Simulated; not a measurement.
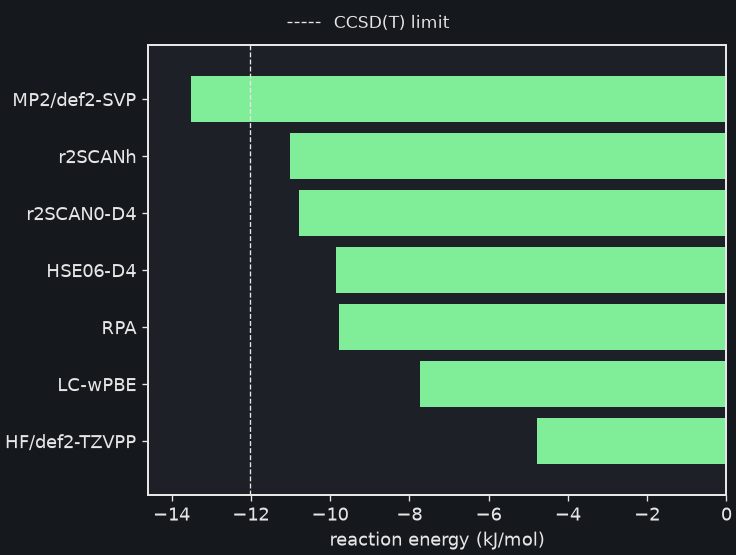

Electronic reaction energy of C₄H₉Br (CCCCBr) → C₄H₉Br (CCC(C)Br) (SMILES in brackets) at several levels (functionals in def2-TZVPP unless a basis is named), isolated molecules at PBE0-D4 triple-zeta geometries, minima by their frequencies, no zero-point or thermal terms. The line is frozen-core CCSD(T) at the basis limit (MP2 extrapolated from triple and quadruple zeta, plus CCSD(T) less MP2 in a smaller set). RPA holds a correlation term that converges slowly with the basis, so part of the distance to the limit is basis error. No dispersion term is added to r2SCANh and LC-wPBE. The distance of MP2/def2-SVP to the limit includes basis error.

Question: What do zero-point energy and temperature add?

Answer: Zero-point change −1.5 kJ/mol; at 298.15 K and 1 bar the CCSD(T) limit plus thermal terms gives an enthalpy of reaction of −13.3 and a free energy of −12.0 kJ/mol (harmonic PBE0-D4 modes, ideal gas).

Question: Give the values.

Answer:
```tsv
level	kJ/mol	less CCSD(T) limit
MP2/def2-SVP	−13.5	−1.5
r2SCANh	−11.0	1.0
r2SCAN0-D4	−10.8	1.2
HSE06-D4	−9.9	2.2
RPA	−9.8	2.3
LC-wPBE	−7.7	4.3
HF/def2-TZVPP	−4.8	7.3
CCSD(T) limit	−12.0	0.0
```

Known limits of this run: no scalar relativity up to krypton; outer-core shells are correlated without core-valence functions, which makes the correlated values less sure; one conformer of each flexible molecule.
